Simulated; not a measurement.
## Simulated STM of Cr monolayer on Ir(100), started antiferromagnetic

What would an STM show on Cr monolayer on Ir(100), started antiferromagnetic at several biases?

Main program and level: unnamed code; plane-wave DFT, PBE, built-in PAW, in the first sound run; inputs show where later runs differ.

### Step 1. The starting structure

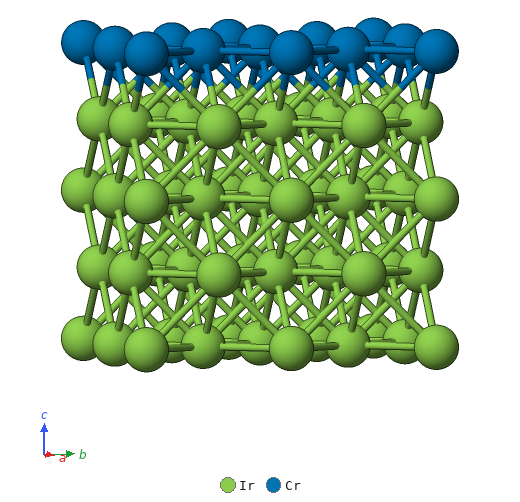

The cell as given, from the side, with the c axis up (iridium green, chromium blue). 2×2×1 cells are drawn. Some periodic images of atoms are drawn too.

The cell holds 10 atoms: 8 Ir and 2 Cr. Cell: a = 3.840 Å, b = 3.840 Å, c = 24.664 Å, α = 90.0°, β = 90.0°, γ = 90.0°. Vacuum lies along c.

### Step 2. Relaxation

The structure is relaxed first, because levels and dipoles at a surface follow the positions of the outer atoms.

input.yaml

```yaml
crystal:
  lattice:
    - [3.84, 0.0, 0.0]
    - [0.0, 3.84, 0.0]
    - [0.0, 0.0, 24.6636595745]
  atoms:
    - { symbol: Ir, position: [0.0, 0.0, 0.3446366089] }
    - { symbol: Ir, position: [0.5, 0.5, 0.3446366089] }
    - { symbol: Ir, position: [0.0, 0.5, 0.4224839371] }
    - { symbol: Ir, position: [0.5, 0.0, 0.4224839371] }
    - { symbol: Ir, position: [0.0, 0.0, 0.5003312652] }
    - { symbol: Ir, position: [0.5, 0.5, 0.5003312652] }
    - { symbol: Ir, position: [0.0, 0.5, 0.5781785934] }
    - { symbol: Ir, position: [0.5, 0.0, 0.5781785934] }
    - { symbol: Cr, position: [0.0, 0.0, 0.6553633911], spin: 3.0 }
    - { symbol: Cr, position: [0.5, 0.5, 0.6553633911], spin: -3.0 }
magnetization:
  spin_polarized: true
kpoints:
  mp_grid: { grid: [7, 7, 1] }
hamiltonian:
  xc: pbe
scf:
  occupations: { method: fermi_dirac, width: 0.1 }
  convergence: { dr2_threshold: 1.0e-08 }
efield:
  axis: 3
  dipole_correction: true
  ramp_position: 0.97
  ramp_width: 0.06
relax:
  f_tol: 0.015
  max_steps: 90
  constraints: [{ sites: [0, 1, 2, 3] }]
output:
  write_potential: true
  write_density: true
  volumetric_format: npy
```

Started as:

```bash
> dft run input.yaml --threads 4 --pin off --max-ram 12288MiB --backend cpu --events-out ev --progress --plain --runs-dir out
```

Numbers of over 12 decimals in the logs are rounded to 6 here.

Log:

```text
Engine: dft, x86_64-unknown-linux-gnu
Pseudopotentials: kind: paw
Pseudopotential: Ir, paw, valence charge 17, recommended cutoff 420 eV (normal), Ir.paw
Pseudopotential: Cr, paw, valence charge 14, recommended cutoff 420 eV (normal), Cr.paw
Functional definition: PBE
  parameter kappa = 0.804
  parameter beta = 0.066725
  exchange = pbe_x(kappa = kappa, mu = beta*pi^2/3)
  correlation = pbe_c(beta = beta)
Crystal: 10 atoms, lattice volume = 363.680 Å³
Basis set: ecut = 420 eV, 7139 PW (Γ), exchange–correlation on 54×54×360 points (8 copies of the dense FFT grid, shifted against one another)
Bands: 102, of which v1, the nominal top of the filled ones, is band 82 counted from 1 (81 counted from 0)
Symmetry: 8 space group operations
k-points: 10 of 49
Non-local potential: Ir, projectors of the file, l = 0: 3, l = 1: 2, l = 2: 2, l = 3: 1
Non-local potential: Cr, projectors of the file, l = 0: 3, l = 1: 2, l = 2: 3, l = 3: 1
PAW form: soft (Blöchl's): semilocal exchange-correlation on the pseudo side does not see the compensation charge
PAW one-centre angular grid: Ir, 590 points (default); XC on 64 Gauss nodes
PAW one-centre angular grid: Cr, 590 points (default); XC on 64 Gauss nodes
Initial density: superposition of atomic densities (neutral atoms: chi_scale 0, normalization atom)
Starting moments: Σ|m| = 6 μB on 2 of 10 sites
Initial wavefunctions: pseudopotential atomic-orbital guess
Functional: x = pbe(κ = 0.804, μ = 0.219515), c = pbe(β = 0.066725)
SCF iter   1: F=—  HF=-102235.938529 eV  |F-HF|=—  |Δ(HF+E_count)|=         —  Δρ=3.14e-2 (↑3.14e-2 ↓3.14e-2)  dr2=4.13e1  dr2_m=1.15e-1  M=0.001 μB ∫|m|=5.319 μB  β_m=0.30  ethr=3.10e-3  p=-0.000 e·Å  D=-6.28e-7 V/Å  ΔV_dip=0.00 eV  dr2_dipole=7.83e0  V_vac-E_F(+/−)=6.54/6.54 eV  ⟨swp⟩=7.6  Hψ=8693  notcnv=0  defer=18
Mixer restart at iter 1: flushing history
efield: sawtooth ramp at fractional position 0.9700 (set: `efield.ramp_position`, or a place that a band, a saddle search or an elastic batch's reference lends), width 0.0600; the density the first Hamiltonian is built on has a dipole p = -0.000 e·Å; the dipole correction subtracts the counter field D = -6.28e-7 V/Å, which shifts the + side's vacuum level by +0.00 eV against the − side's; the planar-averaged density in the ramp window peaks in size at 3.9e-6 e/Å³
preconditioner: auto → LDOS  [metal: Δε(μ)=0.039 eV  Ē_g=6.258 eV  σ=0.100 eV  W_gap=0.10  n_scr=90 (ndim 8)  ℏωp=17.8 eV  f_vac=0.545  D(μ)=11.73/eV (n_scr^D=90)]
spin=Collinear: LDOS preconditioning applied to the charge; magnetization (m = ρ↑ − ρ↓) channel mixes plain (no charge-response kernel on spin).
SCF iter   2: F=—  HF=-102233.436012 eV  |F-HF|=—  |Δ(HF+E_count)|=    2.50e0  Δρ=1.76e-2 (↑1.75e-2 ↓1.76e-2)  dr2=1.83e1  dr2_m=3.01e-2  M=0.000 μB ∫|m|=5.634 μB  β_m=0.44  ethr=3.10e-3  p=0.019 e·Å  D=9.34e-3 V/Å  ΔV_dip=-0.23 eV  dr2_dipole=4.50e0  V_vac-E_F(+/−)=5.95/6.18 eV  ⟨swp⟩=2.2  Hψ=3535  notcnv=0  defer=50
density mixer auto → msr1: a metal under ldos (density of states about μ 2.33 of a free-electron gas's, 90 screened modes)
SCF iter   3: F=—  HF=-102232.779885 eV  |F-HF|=—  |Δ(HF+E_count)|=   6.56e-1  Δρ=5.72e-3 (↑5.72e-3 ↓5.71e-3)  dr2=3.93e-1  dr2_m=6.97e-2  M=0.002 μB ∫|m|=6.067 μB  β_m=0.48  ethr=3.10e-3  p=0.079 e·Å  D=3.93e-2 V/Å  ΔV_dip=-0.97 eV  dr2_dipole=5.40e-2  V_vac-E_F(+/−)=4.82/5.79 eV  ⟨swp⟩=2.5  Hψ=2845  notcnv=0  defer=50
SCF iter   4: F=—  HF=-102232.857572 eV  |F-HF|=—  |Δ(HF+E_count)|=   7.77e-2  Δρ=3.87e-3 (↑3.84e-3 ↓3.87e-3)  dr2=2.14e-2  dr2_m=4.49e-2  M=0.002 μB ∫|m|=6.274 μB  β_m=0.73  ethr=2.40e-4  p=0.085 e·Å  D=4.24e-2 V/Å  ΔV_dip=-1.05 eV  dr2_dipole=5.25e-3  V_vac-E_F(+/−)=4.60/5.65 eV  ⟨swp⟩=2.6  Hψ=3613  notcnv=0  defer=40
SCF iter   5: F=—  HF=-102232.935713 eV  |F-HF|=—  |Δ(HF+E_count)|=         —  Δρ=5.06e-3 (↑5.06e-3 ↓5.05e-3)  dr2=3.32e-2  dr2_m=8.07e-2  M=0.001 μB ∫|m|=6.804 μB  β_m=0.73  ethr=1.30e-5  p=0.080 e·Å  D=3.97e-2 V/Å  ΔV_dip=-0.98 eV  dr2_dipole=2.38e-3  V_vac-E_F(+/−)=4.57/5.55 eV  ⟨swp⟩=2.5  Hψ=4067  notcnv=0  defer=40
SCF iter   6: F=—  HF=-102232.919468 eV  |F-HF|=—  |Δ(HF+E_count)|=   1.62e-2  Δρ=1.03e-3 (↑1.00e-3 ↓1.03e-3)  dr2=5.57e-3  dr2_m=1.99e-3  M=-0.000 μB ∫|m|=6.827 μB  β_m=0.68  ethr=1.30e-5  p=0.080 e·Å  D=3.96e-2 V/Å  ΔV_dip=-0.98 eV  dr2_dipole=1.65e-4  V_vac-E_F(+/−)=4.51/5.49 eV  ⟨swp⟩=2.2  Hψ=3882  notcnv=0  defer=40
SCF iter   7: F=—  HF=-102232.919296 eV  |F-HF|=—  |Δ(HF+E_count)|=   1.72e-4  Δρ=4.43e-4 (↑4.28e-4 ↓4.43e-4)  dr2=2.55e-3  dr2_m=3.64e-4  M=-0.001 μB ∫|m|=6.855 μB  β_m=0.67  ethr=3.39e-6  p=0.082 e·Å  D=4.06e-2 V/Å  ΔV_dip=-1.00 eV  dr2_dipole=1.88e-4  V_vac-E_F(+/−)=4.52/5.52 eV  ⟨swp⟩=3.0  Hψ=4044  notcnv=0  defer=40
SCF iter   8: F=—  HF=-102232.919592 eV  |F-HF|=—  |Δ(HF+E_count)|=   2.96e-4  Δρ=1.24e-4 (↑1.23e-4 ↓1.24e-4)  dr2=4.27e-4  dr2_m=2.57e-5  M=-0.000 μB ∫|m|=6.848 μB  β_m=0.63  ethr=1.55e-6  p=0.083 e·Å  D=4.15e-2 V/Å  ΔV_dip=-1.02 eV  dr2_dipole=6.36e-5  V_vac-E_F(+/−)=4.50/5.52 eV  ⟨swp⟩=2.4  Hψ=2905  notcnv=0  defer=40
SCF iter   9: F=—  HF=-102232.919617 eV  |F-HF|=—  |Δ(HF+E_count)|=   2.44e-5  Δρ=7.93e-5 (↑7.93e-5 ↓7.80e-5)  dr2=9.63e-5  dr2_m=1.61e-5  M=-0.000 μB ∫|m|=6.852 μB  β_m=0.58  ethr=2.60e-7  p=0.085 e·Å  D=4.21e-2 V/Å  ΔV_dip=-1.04 eV  dr2_dipole=2.91e-5  V_vac-E_F(+/−)=4.49/5.53 eV  ⟨swp⟩=2.1  Hψ=3018  notcnv=0  defer=40
SCF iter  10: F=—  HF=-102232.919610 eV  |F-HF|=—  |Δ(HF+E_count)|=   6.33e-6  Δρ=2.38e-5 (↑2.38e-5 ↓2.33e-5)  dr2=9.88e-6  dr2_m=1.24e-6  M=-0.000 μB ∫|m|=6.853 μB  β_m=0.64  ethr=5.87e-8  p=0.085 e·Å  D=4.24e-2 V/Å  ΔV_dip=-1.05 eV  dr2_dipole=3.44e-6  V_vac-E_F(+/−)=4.48/5.53 eV  ⟨swp⟩=2.0  Hψ=2883  notcnv=0  defer=40
SCF iter  11: F=—  HF=-102232.919611 eV  |F-HF|=—  |Δ(HF+E_count)|=   1.02e-6  Δρ=1.00e-5 (↑1.00e-5 ↓9.67e-6)  dr2=2.62e-6  dr2_m=1.89e-7  M=-0.000 μB ∫|m|=6.854 μB  β_m=0.59  ethr=6.02e-9  p=0.085 e·Å  D=4.25e-2 V/Å  ΔV_dip=-1.05 eV  dr2_dipole=9.68e-7  V_vac-E_F(+/−)=4.48/5.53 eV  ⟨swp⟩=2.3  Hψ=3047  notcnv=0  defer=40
SCF iter  12: F=—  HF=-102232.919611 eV  |F-HF|=—  |Δ(HF+E_count)|=   1.89e-7  Δρ=5.82e-6 (↑5.82e-6 ↓5.81e-6)  dr2=2.82e-7  dr2_m=8.01e-8  M=-0.000 μB ∫|m|=6.855 μB  β_m=0.59  ethr=1.60e-9  p=0.086 e·Å  D=4.26e-2 V/Å  ΔV_dip=-1.05 eV  dr2_dipole=4.84e-9  V_vac-E_F(+/−)=4.48/5.53 eV  ⟨swp⟩=2.1  Hψ=3004  notcnv=0  defer=40
[...]
density mixer auto → msr1: a metal under ldos (density of states about μ 2.30 of a free-electron gas's, 90 screened modes)
SCF iter   3: F=—  HF=-102233.021217 eV  |F-HF|=—  |Δ(HF+E_count)|=   6.35e-4  Δρ=2.31e-4 (↑2.31e-4 ↓2.31e-4)  dr2=3.19e-4  dr2_m=1.40e-4  M=0.000 μB ∫|m|=6.364 μB  β_m=0.60  ethr=4.22e-6  p=0.087 e·Å  D=4.32e-2 V/Å  ΔV_dip=-1.06 eV  dr2_dipole=3.01e-5  V_vac-E_F(+/−)=4.44/5.50 eV  ⟨swp⟩=2.0  Hψ=3121  notcnv=0  defer=44
SCF iter   4: F=—  HF=-102233.021271 eV  |F-HF|=—  |Δ(HF+E_count)|=   5.45e-5  Δρ=3.54e-5 (↑3.54e-5 ↓3.54e-5)  dr2=2.75e-5  dr2_m=1.36e-6  M=0.000 μB ∫|m|=6.361 μB  β_m=0.58  ethr=1.94e-7  p=0.087 e·Å  D=4.31e-2 V/Å  ΔV_dip=-1.06 eV  dr2_dipole=8.22e-6  V_vac-E_F(+/−)=4.44/5.50 eV  ⟨swp⟩=2.7  Hψ=3701  notcnv=0  defer=44
SCF iter   5: F=—  HF=-102233.021276 eV  |F-HF|=—  |Δ(HF+E_count)|=   5.32e-6  Δρ=3.46e-5 (↑3.45e-5 ↓3.46e-5)  dr2=1.37e-5  dr2_m=3.21e-6  M=0.000 μB ∫|m|=6.363 μB  β_m=0.53  ethr=1.68e-8  p=0.087 e·Å  D=4.32e-2 V/Å  ΔV_dip=-1.06 eV  dr2_dipole=5.44e-6  V_vac-E_F(+/−)=4.44/5.50 eV  ⟨swp⟩=2.8  Hψ=3414  notcnv=0  defer=44
SCF iter   6: F=—  HF=-102233.021279 eV  |F-HF|=—  |Δ(HF+E_count)|=   2.44e-6  Δρ=9.03e-6 (↑9.03e-6 ↓9.00e-6)  dr2=8.69e-7  dr2_m=2.30e-7  M=0.000 μB ∫|m|=6.363 μB  β_m=0.63  ethr=8.36e-9  p=0.087 e·Å  D=4.32e-2 V/Å  ΔV_dip=-1.07 eV  dr2_dipole=3.56e-7  V_vac-E_F(+/−)=4.44/5.50 eV  ⟨swp⟩=2.1  Hψ=2615  notcnv=0  defer=44
SCF iter   7: F=—  HF=-102233.021279 eV  |F-HF|=—  |Δ(HF+E_count)|=   5.41e-7  Δρ=4.76e-6 (↑4.76e-6 ↓4.76e-6)  dr2=1.09e-7  dr2_m=6.87e-8  M=0.000 μB ∫|m|=6.363 μB  β_m=0.69  ethr=5.30e-10  p=0.087 e·Å  D=4.32e-2 V/Å  ΔV_dip=-1.07 eV  dr2_dipole=1.37e-8  V_vac-E_F(+/−)=4.44/5.50 eV  ⟨swp⟩=2.4  Hψ=3426  notcnv=0  defer=44
SCF iter   8: F=—  HF=-102233.021279 eV  |F-HF|=—  |Δ(HF+E_count)|=   6.05e-8  Δρ=1.56e-6 (↑1.55e-6 ↓1.56e-6)  dr2=2.58e-8  dr2_m=5.22e-9  M=0.000 μB ∫|m|=6.363 μB  β_m=0.64  ethr=6.64e-11  p=0.087 e·Å  D=4.32e-2 V/Å  ΔV_dip=-1.07 eV  dr2_dipole=7.57e-10  V_vac-E_F(+/−)=4.44/5.50 eV  ⟨swp⟩=3.0  Hψ=3955  notcnv=0  defer=44
SCF iter   9: F=—  HF=-102233.021279 eV  |F-HF|=—  |Δ(HF+E_count)|=   2.18e-8  Δρ=1.05e-6 (↑1.05e-6 ↓1.05e-6)  dr2=1.10e-8  dr2_m=3.08e-9  M=0.000 μB ∫|m|=6.363 μB  β_m=0.65  ethr=1.58e-11  p=0.087 e·Å  D=4.32e-2 V/Å  ΔV_dip=-1.07 eV  dr2_dipole=4.86e-9  V_vac-E_F(+/−)=4.44/5.50 eV  ⟨swp⟩=2.4  Hψ=3129  notcnv=0  defer=44
SCF iter  10: F=-102233.021279 eV  HF=-102233.021279 eV  |F-HF|=4.07e-10  |Δ(HF+E_count)|=   3.23e-9  Δρ=2.32e-7 (↑2.32e-7 ↓2.27e-7)  dr2=2.21e-9  dr2_m=6.32e-11  M=0.000 μB ∫|m|=6.363 μB  ethr=6.10e-12  p=0.087 e·Å  D=4.32e-2 V/Å  ΔV_dip=-1.07 eV  dr2_dipole=1.01e-9  V_vac-E_F(+/−)=4.44/5.50 eV  ⟨swp⟩=6.8  Hψ=12423  notcnv=0
SCF 4 converged in 10 iterations: F = -102233.021279 eV  dr2 = 2.21e-9
  greatest PAW one-centre occupation: 1.000 electrons in one spin orbital (limit 2), on the Ir atom at site 3 (counted from 0), in its partial waves of l = 0
relax step   4: F+E_penalty+E_count = -102233.02127944 eV  Δ(F+E_penalty+E_count) = -5.534e-3 eV  max|allowed force component| = 9.107e-3 eV/Å  Δτ_max = 0.0266 Å  (10 SCF iters, accepted)
NSCF: frozen V_eff on 10 k-points
the band table was solved once a step of the walk had ended and its energy, with any forces and stress, was formed, with the checks that follow a solve (10421 applications of the Hamiltonian). They found nothing against the state; the energy, forces and stress were not computed again (output.eigenvalues in the input reference)
WARN: The output density's exchange-correlation potential varies sharply where the density is thin. Do not read a vacuum level from v_tot or v_xc, or from such a field of the output density. On a cell that repeats whose density bears no net charge and no dipole along the vacuum's axis use v_es (v_loc + v_h of the components); under efield.dipole_correction with no amplitude use v_es + v_field, which holds any externa [...]
SCF converged after 10 iterations
Magnetization: 0.0000 μB (82.0000 up, 82.0000 down)
Absolute magnetization: 6.3849 μB (∫|ρ↑−ρ↓|, with the PAW one-centre terms)
Spin contamination: 2.8221 ħ² per cell (⟨S²⟩ above its minimum at these occupations)
Per-site moments (μB) at R_I (Å): [(-0.034684, 1.120057), (0.034684, 1.120057), (5.603887472885669e-9, 1.120057), (5.6038870137974144e-9, 1.120057), (0.060486, 1.120057), (-0.060486, 1.120057), (1.011874832857239e-8, 1.076975), (1.0118748102028108e-8, 1.076975), (2.681939, 1.076975), (-2.681939, 1.076975)]
Free energy (F): -102233.021279 eV
Harris-Foulkes:  -102233.021279 eV  (|F-HF|=4.07e-10)
Internal energy: -102232.655278 eV  (E = F + TS)
E sigma→0 (E₀):  -102232.838278 eV
Entropy (-TS):   -0.366002 eV (-36.600 meV/atom)
Fermi energy:    6.196920 eV
Dipole field:    D = 0.043241 V/Å  (p = 0.086907 e·Å, saw-weighted, corrected)
Work function:   Φ+ = 4.4362 eV   Φ− = 5.5027 eV
Levels:          The Fermi level and band energies are counted from a zero that moves with the ramp; work functions are not
--- Per-component energies (eV) ---
  E_band       = -3914.035839
  E_kinetic    = 5658.097760
  E_local      = -274785.454628  (includes V_loc(G=0)·N_el)
  E_nonlocal   = 749.187107
  E_hartree    = 134775.561129
  E_xc         = -2414.078591
  E_vxc        = -2744.632461  (∫ρ·V_xc dr)
  E_paw        = -76183.640835  (= ΣΔE_a)
  E_vpaw       = -2343.245996  (= ΣTr[D̂ρ^β])
  E_aug_tail   = 0.001188  (compensation charges beyond the density's cutoff)
  E_efield     = 0.001879  (sawtooth field / dipole correction)
  E_vefield    = 0.897740  (∫n·V_field dr)
  E_ewald      = 109967.669713
  E_smearing   = -0.366002  (= −TS)
  E_closure    = -0.000000  (closes the sum)
  Σ components = -102233.021279   (vs F -102233.021279, Δ=0.00e0)
--- Forces (eV/Å), atoms counted from 1 ---
  atom   1  Ir     0.00000000     0.00000000     0.60254012
  atom   2  Ir     0.00000000     0.00000000     0.60254014
  atom   3  Ir    -0.00000000     0.00000000    -0.60753599
  atom   4  Ir    -0.00000000     0.00000000    -0.60753599
  atom   5  Ir     0.00000000     0.00000000     0.00910699
  atom   6  Ir     0.00000000     0.00000000     0.00910719
  atom   7  Ir    -0.00000000     0.00000000    -0.00400184
  atom   8  Ir    -0.00000000    -0.00000000    -0.00400184
  atom   9  Cr    -0.00000000     0.00000000    -0.00011430
  atom  10  Cr    -0.00000000    -0.00000000    -0.00011468
  max |Σ_I F_I| component: 1.02e-5 eV/Å
--- Band table (eV; the first three rows and the last of 20) ---
  k-point 0 ↑: bands = [... 78 lower, 6.6107, 6.6107, 6.6361, 6.7641, 6.9690, 7.1903, 7.1903, 7.1972, ... 16 higher]
  k-point 1 ↑: bands = [... 78 lower, 6.3663, 6.4450, 6.5197, 6.5741, 6.7325, 6.7947, 6.9964, 7.2070, ... 16 higher]
  k-point 2 ↑: bands = [... 78 lower, 5.7695, 5.8251, 6.0510, 6.1506, 6.2376, 6.3108, 6.3600, 6.4942, ... 16 higher]
  k-point 9 ↓: bands = [... 78 lower, 5.7443, 5.8770, 5.8831, 6.0464, 6.5302, 6.5935, 6.7580, 6.8653, ... 16 higher]
--- Relaxed structure (4 steps of the walk, 4 accepted, 0 SCFs on fresh bases) ---
  F+E_penalty+E_count = -102233.02127944 eV   max|allowed force component| = 9.107e-3 eV/Å
  atoms:
    - { symbol: Ir, position: [0.0, 0.0, 0.344637] }
    - { symbol: Ir, position: [0.5, 0.5, 0.344637] }
    - { symbol: Ir, position: [0.0, 0.5, 0.422484] }
    - { symbol: Ir, position: [0.5, 0.0, 0.422484] }
    - { symbol: Ir, position: [2.412453435843012e-19, 0.0, 0.500525] }
    - { symbol: Ir, position: [0.5, 0.5, 0.500525] }
    - { symbol: Ir, position: [4.150145082804876e-18, 0.5, 0.581504] }
    - { symbol: Ir, position: [0.5, 0.0, 0.581504] }
    - { symbol: Cr, position: [-2.652156393135226e-18, 0, 0.653238] }
    - { symbol: Cr, position: [0.5, 0.5, 0.653238] }
```

Wall time 71 s (4 threads of Intel Xeon Platinum 8375C at 2.90GHz (Ice Lake), shared host); peak memory 1.4 GiB.

The steps of the relaxation:

```csv
step,energy less that of the first step (eV),largest force component (eV/Å)
1,0.0000,0.9158
2,-0.0655,0.2190
3,-0.0961,0.2213
4,-0.1017,0.0091
```

Forces are held to the 8 operations that the run works with; a distortion that breaks them can't arise in this run.

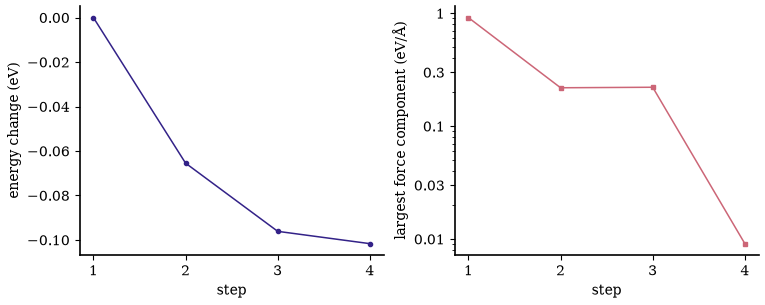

Energy and largest force along the relaxation.

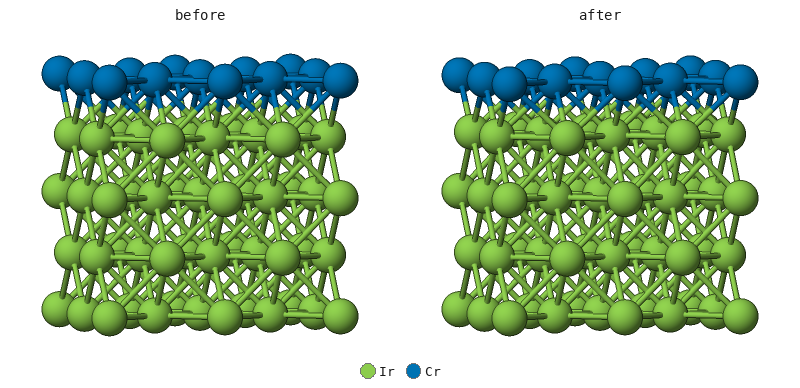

The structure before and after the relaxation, drawn at the same scale.

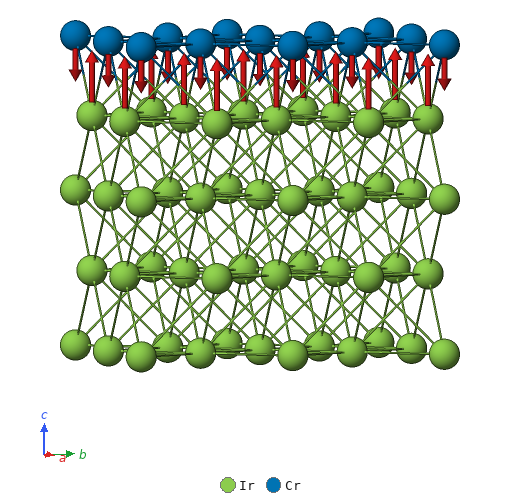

Displacements in the relaxation, exaggerated; the longest in the cell stands for 0.08 Å. 2×2×1 cells are drawn. Some periodic images of atoms are drawn too.

The atoms that moved most (Å):

```
atom     dx     dy      dz  length
 Ir7  0.000  0.000   0.082   0.082
 Ir8  0.000  0.000   0.082   0.082
 Cr9  0.000  0.000  -0.052   0.052
Cr10  0.000  0.000  -0.052   0.052
```

Numbers from this step:

- energy at zero smearing: -102232.8383 eV
- work function, upper face: 4.436 eV
- work function, lower face: 5.503 eV
- dipole along the normal: 0.08691 e·Å
- step between the vacuum levels: -1.066 eV

Site moment by atom:

```
atom  site moment (μB)
 Ir1             -0.03
 Ir2              0.03
 Ir3              0.00
 Ir4              0.00
 Ir5              0.06
 Ir6             -0.06
 Ir7              0.00
 Ir8              0.00
 Cr9              2.68
Cr10             -2.68
```

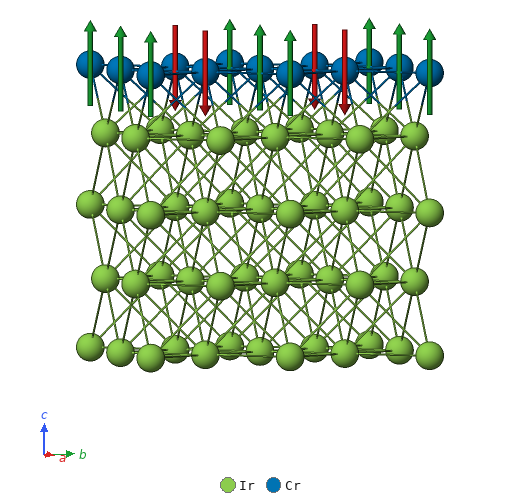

Site moment as arrows, the longest 2.68 μB. Up and down stand for the sign. Arrows give size and sign along the axis of quantisation, drawn up and down the page. The two directions have two colours. 2×2×1 cells are drawn. Some periodic images of atoms are drawn too.

The relaxation took 4 steps and lowered the energy by 0.10 eV; the largest force on the free atoms ends at 0.0091 eV/Å.

The work function of the upper face is 4.44 eV.

(Continued in part 2 of 4.)

[Logs are printed without paths, hosts, clocks, repeated set-up lines and the standing remarks that a program may print on its own settings, such as how far it seeks lower states.]

[Hosts, paths, dates, database ids (printed as entryN), source tags and the programs' standing remarks are cut or masked in the printed files.]
